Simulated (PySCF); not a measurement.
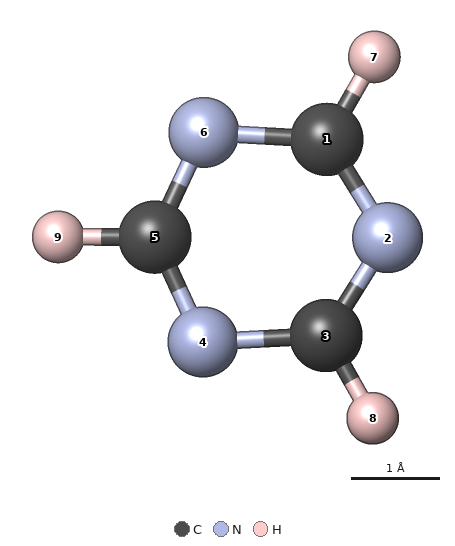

Fig. 1: The structure as given in the input (ball-and-stick view, seen at a tilt; atoms are numbered from 1 in the order of the input). Bond lengths as drawn: C–H 1.09 to 1.10 Å and C–N 1.32 to 1.40 Å.

**Run report: C3H3N3 (charge −1), geometry relaxation**

The run: geometry relaxation of C3H3N3, charge −1, multiplicity 2. Method and program: PBE0-D3(BJ)/ma-def2-SVP geometry optimisation, gas phase (PySCF 2.14.0).

### Log
```
step   0  E = -279.85396665  max force = 0.016024
step   1  E = -279.85498264  max force = 0.004469
step   2  E = -279.85500003  max force = 0.000639
step   3  E = -279.85500014  max force = 0.000043
optimisation converged
```

### Trajectory as extended XYZ (Å, eV, eV/Å), 4 frames, from step=0 to step=3
```
9
Properties=species:S:1:pos:R:3:forces:R:3 step=0 energy=-7615.21432
C     1.1805   -0.5647    0.0607    0.5508   0.4680   0.0709
N     0.1341   -1.3546   -0.0702    0.0232  -0.2258  -0.0179
C    -1.0427   -0.7622   -0.0942   -0.6213   0.3555  -0.0008
N    -1.2492    0.6214    0.0052   -0.1900  -0.6495  -0.0665
C    -0.1140    1.2747    0.1354   -0.0756   0.8240   0.0685
N     1.1248    0.8321    0.1790    0.3058  -0.6136  -0.0365
H     2.1688   -1.0131    0.0812    0.3554  -0.1805   0.0095
H    -1.9306   -1.3782   -0.1932   -0.3235  -0.2441  -0.0467
H    -0.2173    2.3663    0.2222   -0.0247   0.2660   0.0195
9
Properties=species:S:1:pos:R:3:forces:R:3 step=1 energy=-7615.24196
C     1.1945   -0.5632    0.0621   -0.0538  -0.0278  -0.0043
N     0.1343   -1.3535   -0.0702   -0.0026   0.0266   0.0034
C    -1.0566   -0.7646   -0.0949    0.0567  -0.0158  -0.0015
N    -1.2521    0.6141    0.0069    0.0157   0.0935   0.0103
C    -0.1165    1.2903    0.1365    0.0197  -0.2298  -0.0194
N     1.1271    0.8267    0.1762   -0.0312   0.0911   0.0065
H     2.1895   -1.0226    0.0859   -0.0145   0.0080  -0.0005
H    -1.9487   -1.3927   -0.2024    0.0143   0.0106   0.0018
H    -0.2206    2.3858    0.2224   -0.0041   0.0437   0.0038
9
Properties=species:S:1:pos:R:3:forces:R:3 step=2 energy=-7615.24244
C     1.1942   -0.5623    0.0629   -0.0042  -0.0064   0.0012
N     0.1349   -1.3522   -0.0713   -0.0002   0.0014  -0.0003
C    -1.0557   -0.7643   -0.0969    0.0055  -0.0066  -0.0007
N    -1.2528    0.6146    0.0065   -0.0002  -0.0051  -0.0015
C    -0.1168    1.2868    0.1374   -0.0021   0.0329   0.0042
N     1.1270    0.8281    0.1784    0.0006  -0.0049  -0.0017
H     2.1889   -1.0216    0.0871   -0.0043   0.0035   0.0001
H    -1.9469   -1.3929   -0.2057    0.0036   0.0038   0.0000
H    -0.2216    2.3845    0.2246    0.0015  -0.0185  -0.0013
9
Properties=species:S:1:pos:R:3:forces:R:3 step=3 energy=-7615.24244
C     1.1941   -0.5620    0.0638    0.0011   0.0015   0.0011
N     0.1355   -1.3524   -0.0719    0.0006  -0.0003   0.0000
C    -1.0551   -0.7647   -0.0984   -0.0022   0.0009  -0.0008
N    -1.2529    0.6141    0.0057    0.0010  -0.0008  -0.0001
C    -0.1174    1.2870    0.1381   -0.0006  -0.0002   0.0000
N     1.1265    0.8283    0.1796    0.0002  -0.0010  -0.0001
H     2.1890   -1.0206    0.0887    0.0005  -0.0004   0.0002
H    -1.9460   -1.3931   -0.2084   -0.0002  -0.0007  -0.0006
H    -0.2226    2.3840    0.2257   -0.0003   0.0009   0.0003
```

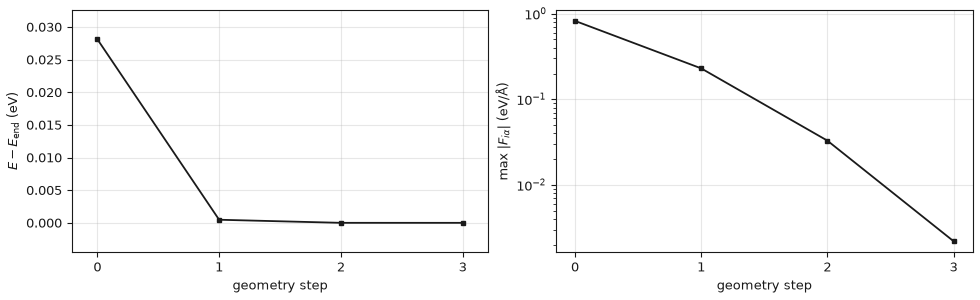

Fig. 2: Progress of the relaxation, step by step (steps are counted from 0).

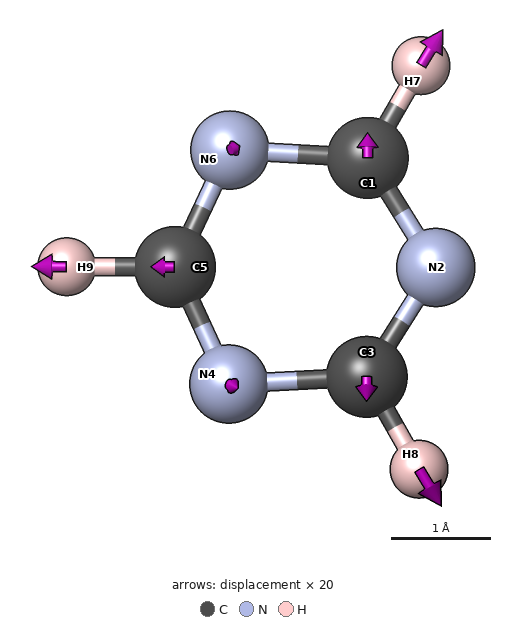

Fig. 3: The starting structure with the displacements as pink arrows, magnified 20 times (ball-and-stick view, seen on its broad side). The two geometries are laid on each other by the best rigid fit. The energy falls by 0.028 eV in 3 geometry steps. The largest force component goes from 0.82 to 0.0022 eV/Å. H8 moves most after the best rigid fit: 0.023 Å. By element the largest moves are H 0.023 Å, C 0.013 Å, N 0.007 Å. Among the contacts that change: C1–N2 1.318 → 1.328 Å, C1–H7 1.085 → 1.096 Å, C1–N6 1.403 → 1.397 Å, C5–H9 1.100 → 1.106 Å. (Atoms are counted from 1 in the order of the input.)

The run was set up as follows.

### The input
```
{"job": {"xc": "PBE0", "basis": "ma-def2-SVP", "d3": "d3bj", "grid": 1, "kind": "geom"}, "charge": -1, "multiplicity": 2}
C      1.180549    -0.564655     0.060733
N      0.134072    -1.354558    -0.070240
C     -1.042732    -0.762207    -0.094218
N     -1.249229     0.621384     0.005199
C     -0.113992     1.274708     0.135386
N      1.124842     0.832071     0.178956
H      2.168769    -1.013095     0.081187
H     -1.930642    -1.378218    -0.193175
H     -0.217325     2.366295     0.222157
```

The first line tells a small driver script what to run in PySCF; the rest is the geometry in Å.

Launched with:
```bash
OMP_NUM_THREADS=1 python <driver script> task.json out
```

### Results in brief

| quantity | value |
| --- | --- |
| outcome | converged |
| total energy | −279.855000 hartree |
| ⟨S²⟩ | 0.766 |
| point group | C2v |
| hardware | 1 CPU thread, shared host |
| wall time | 44 s |
| peak memory | 0.54 GiB |

Hardware: one thread of Arm Neoverse N1. The machine was shared with other jobs.
